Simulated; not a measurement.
C2H4OSTe: several calculations on one system

## 1. Relaxation

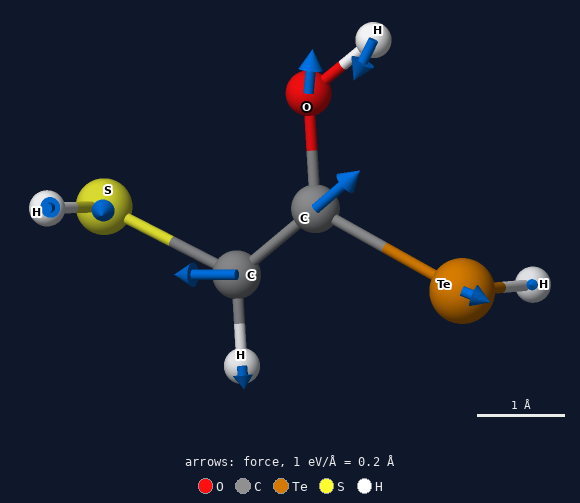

Starting geometry of C$_{2}$H$_{4}$OSTe with the computed forces as blue arrows. A ball-and-stick model, seen at a tilt.

The run was meant to prepare an end point of a later path (torsion) calculation, from a guessed geometry; whether the relaxed structure still is that end point isn't judged here.

The calculation used an electronic-structure code, RKS BLYP-D4/def2-SVP. (no spin polarisation; force threshold 0.015 eV/Å; at most 40 steps)

Q: What follows when this structure is relaxed?

A: It isn't relaxed: the largest force vector, on a C atom, is 4.07 eV/Å. The final displacements have little in common with the starting forces (cosine between the two patterns 0.26). The atom that moves furthest after the best rigid fit is an H atom (1.23 Å). Largest moves by element: H 1.23 Å, S 0.66 Å, C 0.27 Å, Te 0.21 Å, O 0.18 Å. Some distances before and after: C–S 1.866 → 1.779 Å, H–S 1.440 → 1.364 Å, C–Te 2.091 → 2.161 Å, C–C 1.295 → 1.357 Å. Bond angles that change, for instance: C–O–H 124.9° → 108.6°, C–C–S 118.8° → 125.1°, Te–C–C 116.7° → 120.5°. Among other motions, groups turn about C–S by about 85°, C–O by about 25°, C–Te by about 25°. The energy falls by 17.8 kcal/mol in 13 accepted moves (16 points after the start). Largest force component: 3.3 eV/Å at the start, 0.012 eV/Å at the end. The line search rejected the trial steps at points 9, 12, 14 of the run, counted from 0.

## 2. Relaxation

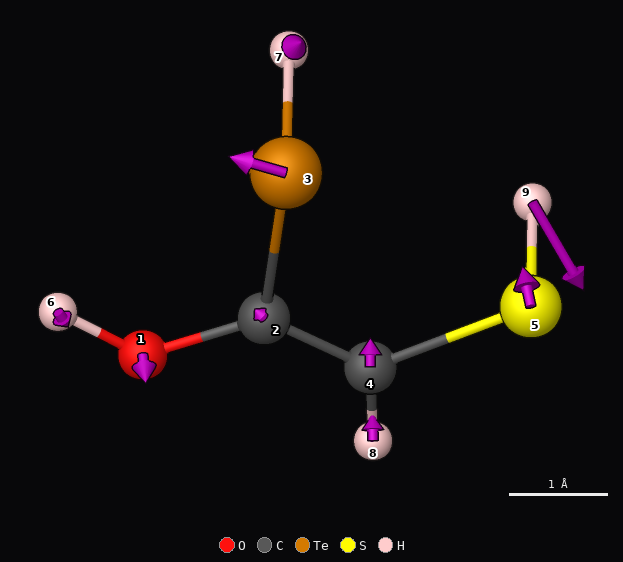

A relaxation of C2H4OSTe. The starting structure is drawn; purple arrows show the displacements, at their true length. The two geometries are superimposed by the best rigid fit.

Style: ball-and-stick. Shown at a tilt.

The run was meant to prepare an end point of a later path (torsion) calculation, from a guessed geometry; whether the relaxed structure still is that end point isn't judged here.

Theory: RKS BLYP-D4/def2-SVP. Set-up: no spin polarisation; force threshold 0.015 eV/Å; at most 40 steps.

> Which element moves most?

Hydrogen: up to 1.12 Å, against 0.64 Å for tellurium.

> What did the optimiser do to the structure, and how much energy did it gain?

The atom that moves furthest after the best rigid fit is H9 (1.12 Å). By element the largest moves are H 1.12 Å, Te 0.64 Å, S 0.46 Å, O 0.35 Å, C 0.31 Å. Among the contacts that change: Te3–S5 3.141 → 3.593 Å, C2–Te3 2.091 → 2.188 Å, C4–S5 1.866 → 1.780 Å, S5–H9 1.440 → 1.366 Å. Bond angles that change, for instance: C2–O1–H6 124.9° → 108.0°, Te3–C2–C4 116.7° → 123.7°, C2–C4–H8 124.4° → 117.8°. Among other motions, groups turn about C4–S5 by about 70°, C2–Te3 by about 40°, O1–C2 by about 30°. After 18 accepted moves (22 points after the start) the energy has fallen by 1.007 eV. Largest force component: 3.2 eV/Å at the start, 0.013 eV/Å at the end. The line search rejected the trial steps at points 10, 12, 15, 17 of the run, counted from 0. The forces were under the threshold at step 14 (counted from 0), but the run went on from there. Cost: 42 s on 2 threads of Intel(R) Xeon(R) CPU @ 2.60GHz (Ice Lake) (shared host), peak memory 0.17 GiB.

## 3. Path

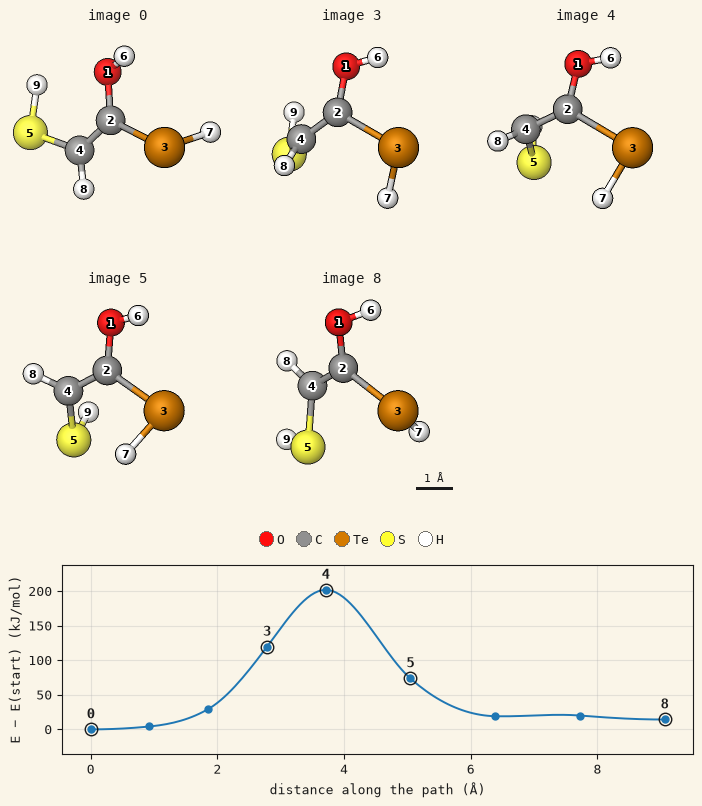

NEB run on C₂H₄OSTe. Images are numbered from 0 (start) to 8 (end). The picture is a ball-and-stick view, seen at a tilt.

All numbers below come from RKS BLYP-D4/def2-SVP. Set-up: 7 movable images; climbing image; force threshold 0.03 eV/Å; iteration limit 60; starting path through a guess of the saddle point.

Question: Describe the mechanism and the energy profile.

Answer: The path has more than one stage, and so few images may leave a stage unresolved. No bond forms or breaks between the ends. Bond angles that change up to the highest image, for instance: C2–C4–S5 125.1° → 113.2°, O1–C2–Te3 118.3° → 108.3°. The energy climbs by 201.9 kJ/mol to image 4 and then falls by 187.6 kJ/mol, so the end point sits at +14.3 kJ/mol. The band converged in 28 iterations. The largest component of the band force went from 23 to 0.024 eV/Å. The climbing image converged on the top of the path. Its vibrational analysis gives one imaginary mode (517i cm⁻¹), as a transition state must have.
